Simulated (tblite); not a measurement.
# Run report: SiHOF₃, geometry relaxation

- system: SiHOF₃, SMILES O[Si](F)(F)F
- method: GFN2-xTB geometry optimisation, gas phase (tblite 0.8.0)

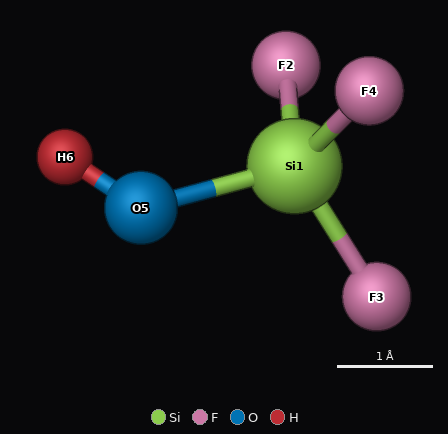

The starting structure (ball-and-stick view, seen at a tilt; atoms are numbered from 1 in the order of the input). Bond lengths as drawn: F–Si 1.68 to 1.69 Å, H–O 0.98 Å and O–Si 1.75 Å.

## Input
```
{"job": {"kind": "relax", "xc": "GFN2-xTB", "basis": "xTB"}, "charge": 0, "multiplicity": 1}
Si    -0.973560     0.219548    -0.111185
F     -1.783726    -1.147650    -0.688858
F     -2.011880     1.540123    -0.111162
F     -0.463251    -0.101319     1.459009
O      0.417759     0.544334    -1.121168
H      0.878118    -0.120245    -1.669213
```

The first line tells a small driver script what to run in tblite; the rest is the geometry in Å.

Command:
```bash
OMP_NUM_THREADS=1 python <driver script> task.json out
```

## The program's output
```
step      E/eV     max force
  0    -563.24089    3.277
  1    -563.73664    2.374
  2    -563.89021    5.014
  3    -564.15721    1.499
  4    -564.18703    0.303
  5    -564.19246    0.320
  6    -564.19528    0.318
  7    -564.20175    0.099
  8    -564.20200    0.053
  9    -564.20237    0.110
 10    -564.20289    0.173
 11    -564.20350    0.160
 12    -564.20381    0.068
 13    -564.20391    0.028
 14    -564.20398    0.049
 15    -564.20410    0.094
 16    -564.20431    0.129
 17    -564.20456    0.121
 18    -564.20479    0.063
 19    -564.20497    0.041
 20    -564.20517    0.088
 21    -564.20563    0.150
 22    -564.20645    0.155
 23    -564.20746    0.187
 24    -564.20763    0.135
 25    -564.20811    0.066
 26    -564.20827    0.053
 27    -564.20892    0.118
 28    -564.20933    0.134
 29    -564.20968    0.117
 30    -564.20985    0.095
 31    -564.21013    0.073
 32    -564.21044    0.068
 33    -564.21056    0.030
 34    -564.21056    0.037
 35    -564.21058    0.011
 36    -564.21058    0.010
 37    -564.21064    0.024
 38    -564.21066    0.016
 39    -564.21067    0.005
```

## Trajectory as extended XYZ (Å, eV, eV/Å), 34 of the 40 frames kept, from step=0 to step=39
```
6
Properties=species:S:1:pos:R:3:forces:R:3 step=0 energy=-563.24089
Si   -0.9736    0.2195   -0.1112    1.1440   0.0520  -0.8490
F    -1.7837   -1.1477   -0.6889    1.2770   2.3020   1.0370
F    -2.0119    1.5401   -0.1112    1.8770  -2.4110   0.0350
F    -0.4633   -0.1013    1.4590   -0.9840   0.5580  -2.6310
O     0.4178    0.5443   -1.1212   -2.6150  -0.9590   1.7270
H     0.8781   -0.1202   -1.6692   -0.6970   0.4580   0.6810
6
Properties=species:S:1:pos:R:3:forces:R:3 step=1 energy=-563.73664
Si   -0.9572    0.2203   -0.1233    0.7660  -0.0360  -0.5960
F    -1.7655   -1.1148   -0.6740    0.9670   1.7440   0.7800
F    -1.9851    1.5057   -0.1107    1.4910  -1.8470   0.0000
F    -0.4773   -0.0933    1.4214   -0.7340   0.4330  -1.9960
O     0.3804    0.5306   -1.0965   -1.6380  -0.9640   0.9510
H     0.8682   -0.1137   -1.6595   -0.8510   0.6700   0.8610
6
Properties=species:S:1:pos:R:3:forces:R:3 step=2 energy=-563.89021
Si   -0.9111    0.2185   -0.1591   -1.9540  -0.5020   1.5550
F    -1.7078   -1.0107   -0.6275   -1.2240  -1.7560  -0.6310
F    -1.8964    1.3955   -0.1105   -1.0490   1.4770  -0.0300
F    -0.5211   -0.0676    1.3023    0.5000  -0.3150   1.8460
O     0.2811    0.4742   -1.0381    3.9390   0.9670  -2.9470
H     0.8188   -0.0752   -1.6097   -0.2130   0.1290   0.2080
6
Properties=species:S:1:pos:R:3:forces:R:3 step=4 energy=-564.18703
Si   -0.9325    0.2147   -0.1425    0.2310  -0.0850  -0.1760
F    -1.7351   -1.0549   -0.6455   -0.0370   0.0500   0.0660
F    -1.9287    1.4382   -0.1112    0.2340  -0.1800  -0.0390
F    -0.5050   -0.0772    1.3516   -0.0780   0.0430  -0.1060
O     0.3313    0.5047   -1.0697   -0.1310   0.1520   0.0680
H     0.8334   -0.0906   -1.6254   -0.2190   0.0200   0.1860
6
Properties=species:S:1:pos:R:3:forces:R:3 step=5 energy=-564.19246
Si   -0.9272    0.2125   -0.1465    0.0360  -0.1080  -0.0160
F    -1.7342   -1.0506   -0.6426   -0.1230  -0.1180  -0.0090
F    -1.9209    1.4308   -0.1119    0.0850   0.0100  -0.0430
F    -0.5081   -0.0755    1.3456   -0.0070  -0.0040   0.0820
O     0.3270    0.5061   -1.0676    0.1130   0.2870  -0.0880
H     0.8269   -0.0887   -1.6195   -0.1040  -0.0670   0.0740
6
Properties=species:S:1:pos:R:3:forces:R:3 step=6 energy=-564.19528
Si   -0.9248    0.2103   -0.1482   -0.0480  -0.0970   0.0470
F    -1.7362   -1.0518   -0.6421   -0.0900  -0.0940  -0.0050
F    -1.9179    1.4296   -0.1128    0.0810   0.0060  -0.0430
F    -0.5088   -0.0752    1.3459   -0.0040  -0.0110   0.0590
O     0.3272    0.5116   -1.0679    0.1710   0.2220  -0.1500
H     0.8240   -0.0898   -1.6174   -0.1100  -0.0260   0.0930
6
Properties=species:S:1:pos:R:3:forces:R:3 step=7 energy=-564.20175
Si   -0.9178    0.2000   -0.1528   -0.0410   0.0170   0.0460
F    -1.7445   -1.0571   -0.6401    0.0260  -0.0280  -0.0010
F    -1.9037    1.4238   -0.1174    0.0060   0.0480  -0.0380
F    -0.5120   -0.0744    1.3468    0.0190  -0.0530   0.0180
O     0.3311    0.5366   -1.0726    0.0320  -0.0260  -0.0890
H     0.8103   -0.0941   -1.6065   -0.0420   0.0410   0.0650
6
Properties=species:S:1:pos:R:3:forces:R:3 step=8 energy=-564.20200
Si   -0.9180    0.2002   -0.1524   -0.0220   0.0150   0.0270
F    -1.7443   -1.0577   -0.6402    0.0360  -0.0100   0.0060
F    -1.9036    1.4246   -0.1180    0.0140   0.0360  -0.0360
F    -0.5117   -0.0752    1.3473    0.0130  -0.0480   0.0020
O     0.3313    0.5368   -1.0735   -0.0290   0.0030  -0.0310
H     0.8098   -0.0939   -1.6058   -0.0120   0.0030   0.0320
6
Properties=species:S:1:pos:R:3:forces:R:3 step=9 energy=-564.20237
Si   -0.9186    0.2006   -0.1515    0.0110   0.0120  -0.0040
F    -1.7433   -1.0588   -0.6400    0.0430   0.0100   0.0150
F    -1.9028    1.4264   -0.1197    0.0200   0.0230  -0.0290
F    -0.5111   -0.0773    1.3479    0.0060  -0.0390  -0.0160
O     0.3304    0.5378   -1.0752   -0.0990   0.0310   0.0350
H     0.8088   -0.0939   -1.6041    0.0210  -0.0370  -0.0020
6
Properties=species:S:1:pos:R:3:forces:R:3 step=11 energy=-564.20350
Si   -0.9202    0.2025   -0.1480    0.0440   0.0070  -0.0500
F    -1.7369   -1.0620   -0.6381    0.0240   0.0240   0.0260
F    -1.8978    1.4339   -0.1280    0.0140  -0.0040   0.0090
F    -0.5087   -0.0878    1.3485   -0.0120  -0.0080  -0.0390
O     0.3220    0.5432   -1.0810   -0.1290   0.0440   0.0830
H     0.8051   -0.0950   -1.5959    0.0590  -0.0630  -0.0300
6
Properties=species:S:1:pos:R:3:forces:R:3 step=12 energy=-564.20381
Si   -0.9206    0.2033   -0.1472    0.0210   0.0040  -0.0360
F    -1.7340   -1.0627   -0.6369    0.0030   0.0080   0.0210
F    -1.8956    1.4365   -0.1309    0.0030  -0.0030   0.0220
F    -0.5081   -0.0918    1.3478   -0.0120   0.0010  -0.0280
O     0.3177    0.5453   -1.0828   -0.0580   0.0220   0.0290
H     0.8041   -0.0958   -1.5926    0.0430  -0.0310  -0.0080
6
Properties=species:S:1:pos:R:3:forces:R:3 step=13 energy=-564.20391
Si   -0.9206    0.2036   -0.1475   -0.0010   0.0030  -0.0170
F    -1.7333   -1.0627   -0.6362   -0.0080  -0.0050   0.0140
F    -1.8950    1.4370   -0.1311   -0.0030   0.0020   0.0230
F    -0.5082   -0.0927    1.3471   -0.0080   0.0010  -0.0160
O     0.3162    0.5458   -1.0832   -0.0040   0.0050  -0.0160
H     0.8045   -0.0961   -1.5917    0.0250  -0.0050   0.0120
6
Properties=species:S:1:pos:R:3:forces:R:3 step=14 energy=-564.20398
Si   -0.9206    0.2037   -0.1480   -0.0140   0.0020  -0.0050
F    -1.7333   -1.0627   -0.6356   -0.0130  -0.0120   0.0090
F    -1.8950    1.4370   -0.1305   -0.0050   0.0050   0.0210
F    -0.5085   -0.0928    1.3464   -0.0040  -0.0010  -0.0080
O     0.3156    0.5459   -1.0835    0.0240  -0.0060  -0.0420
H     0.8052   -0.0963   -1.5913    0.0130   0.0110   0.0240
6
Properties=species:S:1:pos:R:3:forces:R:3 step=15 energy=-564.20410
Si   -0.9208    0.2041   -0.1493   -0.0290   0.0010   0.0130
F    -1.7334   -1.0630   -0.6343   -0.0190  -0.0180   0.0000
F    -1.8949    1.4374   -0.1290   -0.0070   0.0090   0.0160
F    -0.5091   -0.0932    1.3449    0.0030  -0.0020   0.0040
O     0.3145    0.5463   -1.0849    0.0550  -0.0210  -0.0730
H     0.8071   -0.0968   -1.5899   -0.0030   0.0310   0.0400
6
Properties=species:S:1:pos:R:3:forces:R:3 step=17 energy=-564.20456
Si   -0.9225    0.2060   -0.1542   -0.0370  -0.0090   0.0380
F    -1.7340   -1.0657   -0.6283   -0.0280  -0.0110  -0.0250
F    -1.8942    1.4409   -0.1231   -0.0040   0.0030  -0.0040
F    -0.5108   -0.0970    1.3386    0.0250   0.0030   0.0260
O     0.3090    0.5489   -1.0946    0.0660  -0.0420  -0.0920
H     0.8160   -0.0984   -1.5811   -0.0220   0.0560   0.0560
6
Properties=species:S:1:pos:R:3:forces:R:3 step=18 energy=-564.20479
Si   -0.9236    0.2070   -0.1562   -0.0180  -0.0140   0.0300
F    -1.7345   -1.0673   -0.6256   -0.0270   0.0040  -0.0300
F    -1.8936    1.4433   -0.1206    0.0010  -0.0060  -0.0110
F    -0.5110   -0.0995    1.3359    0.0310   0.0090   0.0230
O     0.3058    0.5503   -1.1007    0.0190  -0.0290  -0.0530
H     0.8204   -0.0988   -1.5754   -0.0070   0.0360   0.0410
6
Properties=species:S:1:pos:R:3:forces:R:3 step=19 energy=-564.20497
Si   -0.9246    0.2074   -0.1571    0.0050  -0.0170   0.0130
F    -1.7350   -1.0684   -0.6242   -0.0230   0.0180  -0.0290
F    -1.8929    1.4450   -0.1195    0.0050  -0.0150  -0.0120
F    -0.5104   -0.1015    1.3345    0.0320   0.0150   0.0130
O     0.3029    0.5511   -1.1056   -0.0370  -0.0060  -0.0030
H     0.8235   -0.0988   -1.5707    0.0180   0.0050   0.0170
6
Properties=species:S:1:pos:R:3:forces:R:3 step=20 energy=-564.20517
Si   -0.9255    0.2076   -0.1576    0.0230  -0.0180  -0.0040
F    -1.7359   -1.0692   -0.6233   -0.0200   0.0300  -0.0250
F    -1.8920    1.4466   -0.1187    0.0080  -0.0230  -0.0110
F    -0.5092   -0.1034    1.3332    0.0310   0.0190   0.0030
O     0.2991    0.5519   -1.1110   -0.0790   0.0100   0.0370
H     0.8270   -0.0987   -1.5652    0.0380  -0.0180   0.0000
6
Properties=species:S:1:pos:R:3:forces:R:3 step=21 energy=-564.20563
Si   -0.9277    0.2075   -0.1592    0.0470  -0.0180  -0.0310
F    -1.7390   -1.0704   -0.6216   -0.0170   0.0450  -0.0170
F    -1.8901    1.4496   -0.1161    0.0090  -0.0330  -0.0100
F    -0.5057   -0.1069    1.3300    0.0310   0.0250  -0.0160
O     0.2894    0.5533   -1.1236   -0.1230   0.0160   0.0850
H     0.8365   -0.0983   -1.5521    0.0530  -0.0340  -0.0120
6
Properties=species:S:1:pos:R:3:forces:R:3 step=22 energy=-564.20645
Si   -0.9327    0.2064   -0.1637    0.0800  -0.0110  -0.0720
F    -1.7492   -1.0712   -0.6187   -0.0180   0.0610   0.0010
F    -1.8863    1.4544   -0.1079    0.0030  -0.0430  -0.0130
F    -0.4958   -0.1126    1.3213    0.0360   0.0270  -0.0500
O     0.2648    0.5538   -1.1545   -0.0770  -0.0890   0.1010
H     0.8627   -0.0960   -1.5190   -0.0250   0.0550   0.0330
6
Properties=species:S:1:pos:R:3:forces:R:3 step=24 energy=-564.20763
Si   -0.9358    0.2008   -0.1680    0.0230   0.0050  -0.0490
F    -1.7693   -1.0642   -0.6235   -0.0250   0.0150   0.0350
F    -1.8860    1.4495   -0.0970   -0.0160  -0.0060  -0.0230
F    -0.4792   -0.1071    1.3137    0.0380  -0.0110  -0.0610
O     0.2405    0.5428   -1.1819    0.0660  -0.0960   0.0520
H     0.8933   -0.0870   -1.4861   -0.0860   0.0940   0.0470
6
Properties=species:S:1:pos:R:3:forces:R:3 step=25 energy=-564.20811
Si   -0.9335    0.2006   -0.1677   -0.0470   0.0000   0.0100
F    -1.7675   -1.0631   -0.6240   -0.0300  -0.0060   0.0210
F    -1.8873    1.4466   -0.0992   -0.0150   0.0050  -0.0270
F    -0.4818   -0.1043    1.3151    0.0440  -0.0210  -0.0250
O     0.2483    0.5420   -1.1708    0.0040   0.0560   0.0330
H     0.8853   -0.0871   -1.4960    0.0440  -0.0340  -0.0110
6
Properties=species:S:1:pos:R:3:forces:R:3 step=26 energy=-564.20827
Si   -0.9343    0.2006   -0.1678   -0.0290   0.0010   0.0010
F    -1.7682   -1.0632   -0.6236   -0.0310  -0.0050   0.0210
F    -1.8874    1.4471   -0.0994   -0.0170   0.0050  -0.0260
F    -0.4807   -0.1050    1.3144    0.0410  -0.0190  -0.0270
O     0.2476    0.5423   -1.1716    0.0150   0.0310   0.0300
H     0.8865   -0.0870   -1.4946    0.0210  -0.0120   0.0000
6
Properties=species:S:1:pos:R:3:forces:R:3 step=27 energy=-564.20892
Si   -0.9378    0.1997   -0.1696    0.0160   0.0070  -0.0130
F    -1.7757   -1.0627   -0.6214   -0.0270  -0.0020   0.0210
F    -1.8887    1.4475   -0.1007   -0.0220   0.0060  -0.0180
F    -0.4720   -0.1073    1.3088    0.0230  -0.0190  -0.0240
O     0.2437    0.5429   -1.1744    0.0850  -0.0710  -0.0110
H     0.8940   -0.0854   -1.4854   -0.0750   0.0790   0.0450
6
Properties=species:S:1:pos:R:3:forces:R:3 step=28 energy=-564.20933
Si   -0.9396    0.1992   -0.1703    0.0350   0.0100  -0.0160
F    -1.7803   -1.0623   -0.6196   -0.0190   0.0040   0.0190
F    -1.8904    1.4473   -0.1038   -0.0210   0.0020  -0.0110
F    -0.4664   -0.1088    1.3056    0.0080  -0.0180  -0.0150
O     0.2449    0.5439   -1.1713    0.0830  -0.0880  -0.0280
H     0.8952   -0.0844   -1.4831   -0.0860   0.0900   0.0510
6
Properties=species:S:1:pos:R:3:forces:R:3 step=30 energy=-564.20985
Si   -0.9416    0.1977   -0.1729    0.0010   0.0120   0.0110
F    -1.7911   -1.0600   -0.6163   -0.0030   0.0070   0.0160
F    -1.8932    1.4455   -0.1075   -0.0130  -0.0020  -0.0040
F    -0.4551   -0.1110    1.2982   -0.0090  -0.0220   0.0080
O     0.2440    0.5432   -1.1702    0.0630  -0.0420  -0.0580
H     0.9005   -0.0806   -1.4739   -0.0400   0.0470   0.0270
6
Properties=species:S:1:pos:R:3:forces:R:3 step=31 energy=-564.21013
Si   -0.9426    0.1974   -0.1753   -0.0200   0.0080   0.0220
F    -1.7980   -1.0580   -0.6134    0.0020   0.0050   0.0130
F    -1.8944    1.4450   -0.1073   -0.0060  -0.0020  -0.0030
F    -0.4485   -0.1137    1.2929   -0.0110  -0.0190   0.0130
O     0.2394    0.5411   -1.1767    0.0460  -0.0120  -0.0560
H     0.9076   -0.0771   -1.4628   -0.0110   0.0210   0.0100
6
Properties=species:S:1:pos:R:3:forces:R:3 step=32 energy=-564.21044
Si   -0.9443    0.1976   -0.1786   -0.0250   0.0020   0.0210
F    -1.8070   -1.0554   -0.6090    0.0020   0.0020   0.0090
F    -1.8956    1.4452   -0.1057    0.0020  -0.0010  -0.0020
F    -0.4400   -0.1184    1.2854   -0.0100  -0.0120   0.0100
O     0.2309    0.5378   -1.1897    0.0480  -0.0210  -0.0440
H     0.9193   -0.0721   -1.4451   -0.0180   0.0290   0.0060
6
Properties=species:S:1:pos:R:3:forces:R:3 step=33 energy=-564.21056
Si   -0.9447    0.1987   -0.1798    0.0020  -0.0020  -0.0040
F    -1.8093   -1.0541   -0.6058   -0.0050  -0.0030   0.0020
F    -1.8961    1.4461   -0.1049    0.0080   0.0000  -0.0020
F    -0.4378   -0.1222    1.2824   -0.0040   0.0010   0.0060
O     0.2275    0.5357   -1.1973   -0.0260   0.0120   0.0100
H     0.9239   -0.0694   -1.4372    0.0240  -0.0080  -0.0120
6
Properties=species:S:1:pos:R:3:forces:R:3 step=34 energy=-564.21056
Si   -0.9453    0.1985   -0.1809   -0.0010  -0.0060   0.0000
F    -1.8125   -1.0532   -0.6050   -0.0040  -0.0040   0.0040
F    -1.8963    1.4459   -0.1035    0.0070   0.0040  -0.0030
F    -0.4351   -0.1228    1.2804   -0.0040   0.0010   0.0000
O     0.2240    0.5340   -1.2020    0.0230  -0.0250  -0.0030
H     0.9287   -0.0676   -1.4314   -0.0210   0.0310   0.0020
6
Properties=species:S:1:pos:R:3:forces:R:3 step=35 energy=-564.21058
Si   -0.9449    0.1985   -0.1801   -0.0010  -0.0050   0.0010
F    -1.8105   -1.0538   -0.6059   -0.0040  -0.0040   0.0040
F    -1.8961    1.4458   -0.1040    0.0070   0.0030  -0.0030
F    -0.4371   -0.1218    1.2821   -0.0040  -0.0010   0.0020
O     0.2261    0.5348   -1.1990    0.0000  -0.0030   0.0000
H     0.9259   -0.0687   -1.4356    0.0030   0.0100  -0.0040
6
Properties=species:S:1:pos:R:3:forces:R:3 step=37 energy=-564.21064
Si   -0.9453    0.1966   -0.1803    0.0010   0.0020  -0.0050
F    -1.8140   -1.0541   -0.6042   -0.0010  -0.0030   0.0050
F    -1.8936    1.4463   -0.1045    0.0030   0.0020  -0.0020
F    -0.4370   -0.1225    1.2819   -0.0010  -0.0030   0.0000
O     0.2236    0.5325   -1.2017   -0.0180   0.0120   0.0100
H     0.9299   -0.0641   -1.4338    0.0160  -0.0090  -0.0070
6
Properties=species:S:1:pos:R:3:forces:R:3 step=38 energy=-564.21066
Si   -0.9459    0.1958   -0.1808    0.0000   0.0030  -0.0050
F    -1.8166   -1.0543   -0.6024    0.0000  -0.0010   0.0030
F    -1.8924    1.4468   -0.1050    0.0020   0.0000  -0.0010
F    -0.4362   -0.1237    1.2809    0.0000  -0.0020   0.0000
O     0.2216    0.5314   -1.2038   -0.0120   0.0080   0.0070
H     0.9329   -0.0613   -1.4314    0.0110  -0.0080  -0.0040
6
Properties=species:S:1:pos:R:3:forces:R:3 step=39 energy=-564.21067
Si   -0.9463    0.1955   -0.1812    0.0000   0.0010  -0.0010
F    -1.8178   -1.0545   -0.6012    0.0000   0.0000   0.0010
F    -1.8918    1.4473   -0.1054    0.0000   0.0000   0.0000
F    -0.4357   -0.1246    1.2801    0.0000  -0.0010   0.0000
O     0.2208    0.5310   -1.2046   -0.0030   0.0040   0.0020
H     0.9342   -0.0600   -1.4302    0.0040  -0.0030  -0.0020
```

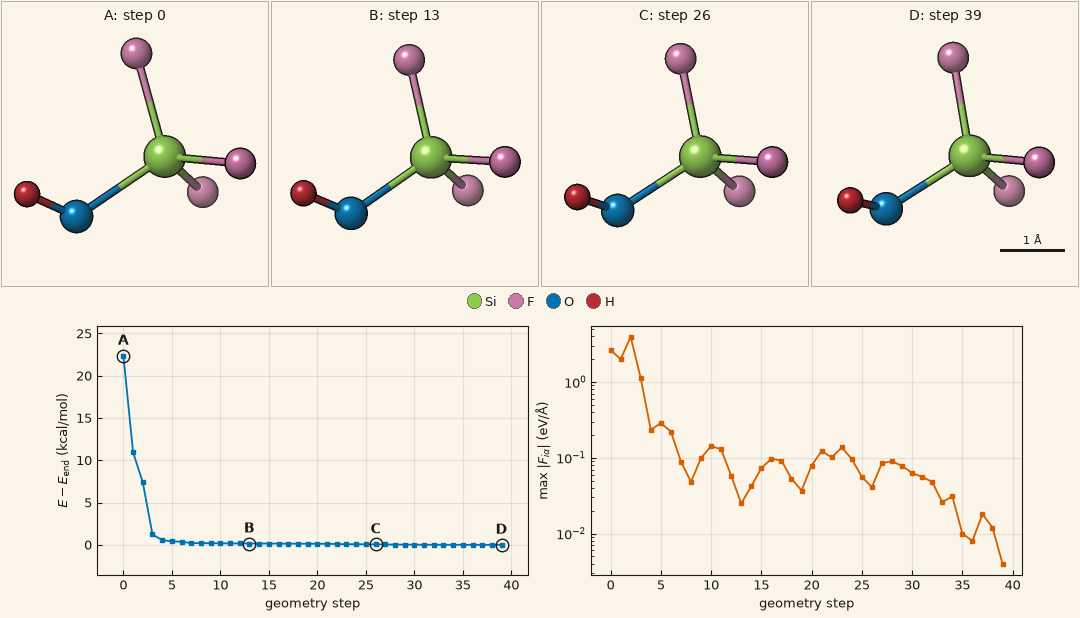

Frames of the relaxation (ball-and-stick view, seen at a tilt) above the curves, on which the letters mark them (steps are counted from 0).

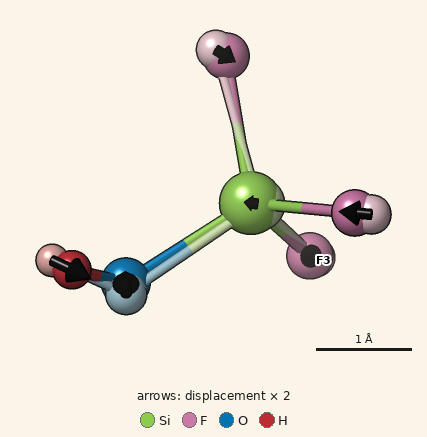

Start (faint) and end (solid) with the displacements as black arrows, magnified 2 times (ball-and-stick view, seen at a tilt). The two geometries are laid on each other by the best rigid fit. Over 39 geometry steps the energy falls by 22.4 kcal/mol. Largest force component: 2.6 eV/Å at the start, 0.004 eV/Å at the end. The atom that moves furthest after the best rigid fit is H6 (0.26 Å). By element the largest moves are H 0.26 Å, O 0.21 Å, F 0.18 Å, Si 0.08 Å. Distances before and after: Si1–O5 1.750 → 1.588 Å, Si1–F2 1.691 → 1.581 Å, Si1–F3 1.680 → 1.571 Å, Si1–F4 1.682 → 1.581 Å. Among the angles that change: F4–Si1–O5 109.5° → 113.6°, F2–Si1–O5 109.5° → 113.6°, F2–Si1–F4 108.1° → 105.3°. (Atoms are counted from 1 in the order of the input.)

## Key numbers

```csv
quantity,value
outcome,converged
total energy,−564.2107 eV
hardware,"1 CPU thread, shared host"
peak memory,0.18 GiB
```

Time and hardware: the GFN2-xTB geometry optimisation behind this (6 atoms in its input) took 0.24 s on one thread of Intel Xeon 6975P-C. The machine was shared, so the time is rough.
